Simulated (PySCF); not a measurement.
## Electronic structure of C7H6O2RuS (RuCp(CO)2(SH)) in real space

```xyz
17

Ru   -0.0860    0.1114   -0.6007
C     0.8030   -0.9171    1.1921
C    -0.6129   -0.9383    1.3451
C    -1.0844    0.3959    1.4086
C     0.0541    1.2678    1.3022
C     1.2133    0.4568    1.1772
H     1.4541   -1.7871    1.1339
H    -1.2385   -1.8291    1.3364
H    -2.1208    0.7050    1.5306
H     0.0363    2.3556    1.3462
H     2.2376    0.8181    1.0948
C     1.2501    0.0455   -1.8853
O     2.0952    0.0008   -2.6576
C    -1.0349    1.3308   -1.6420
O    -1.6181    2.1035   -2.2529
S    -1.2155   -1.6493   -1.7827
H    -0.1612   -2.4710   -1.9856
```

Geometry: PBE0-D3(BJ)/def2-SVP; core potentials replace the inner electrons of Ru.

Computed with PBE0/def2-SVPD, SCF density, gas phase, scalar-relativistic core potentials on the heavy atoms (PySCF).

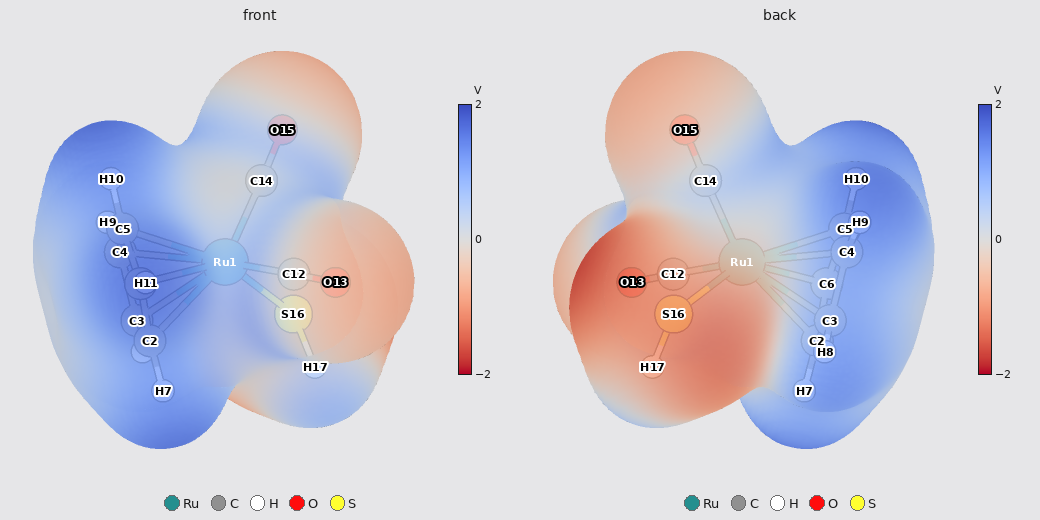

Figure 1. The molecular electrostatic potential painted on the density surface at 0.002 e/bohr³, seen from the front and from behind; the colour scale runs from red (negative) to blue (positive).

Question: Describe the electrostatic potential map.

Answer: The most negative region (about −1.6 V, or −37 kcal/mol for a unit charge) lies over S16, the most positive (about +1.6 V, or +37 kcal/mol for a unit charge) over H10 and H11.

Question: What dipole moment does the calculation give?

Answer: Its dipole moment is 5.13 D.

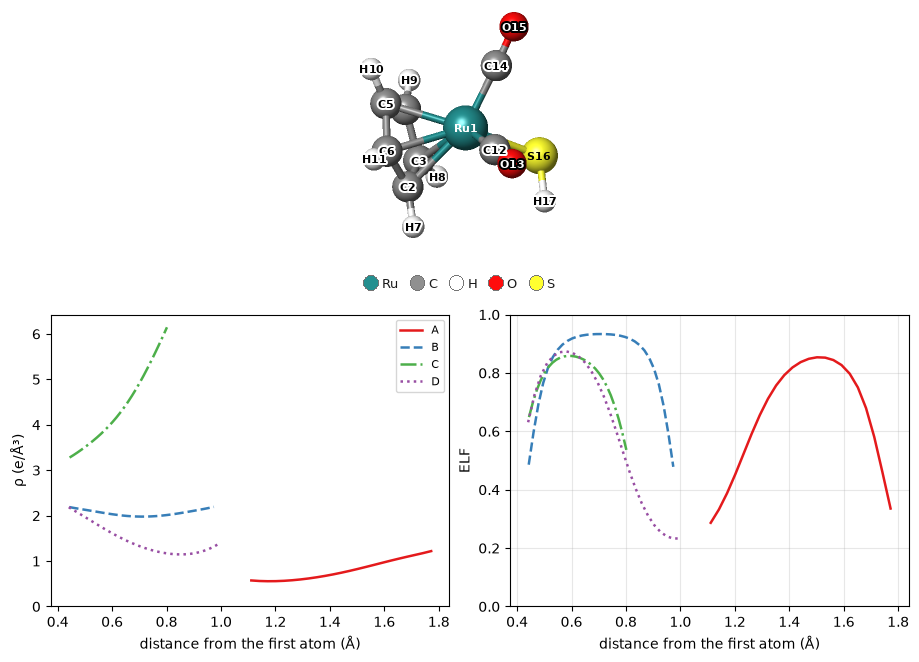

Figure 2. Electron density and ELF along straight lines between neighbouring atoms. The curves leave out the atomic cores. The structure is drawn too.

Question: Which curve belongs to which contact (C–C, C–O, C–Ru and Ru–S)? The first atom named is at distance zero.

Answer: Curve A: Ru–S (2.40 Å): ρ is about 0.56 e/Å³ halfway; the ELF peaks at about 0.85 in the valence shell of S, 0.9 Å from its nucleus, and is about 0.45 at the midpoint. Curve B: C–C (1.42 Å): the density is about 2 e/Å³ at the midpoint; the ELF peaks at about 0.95 between the atoms (localised, covalent bonding). Curve C: C–O (1.14 Å): the density is about 3.9 e/Å³ at the midpoint; the ELF peaks at about 0.85 between the atoms (a short, multiple covalent bond). Curve D: C–Ru (1.85 Å): the density is about 1.2 e/Å³ at the midpoint; the ELF peaks at about 0.85 in the valence shell of C, 0.6 Å from its nucleus, and is about 0.25 at the midpoint.

Timing: the TDDFT PBE0/def2-SVPD run behind this (17 atoms in its input) needed 1.7 min of wall time on one thread of AMD EPYC 7R43, with a peak memory of 1.6 GiB. The host was shared with other jobs.
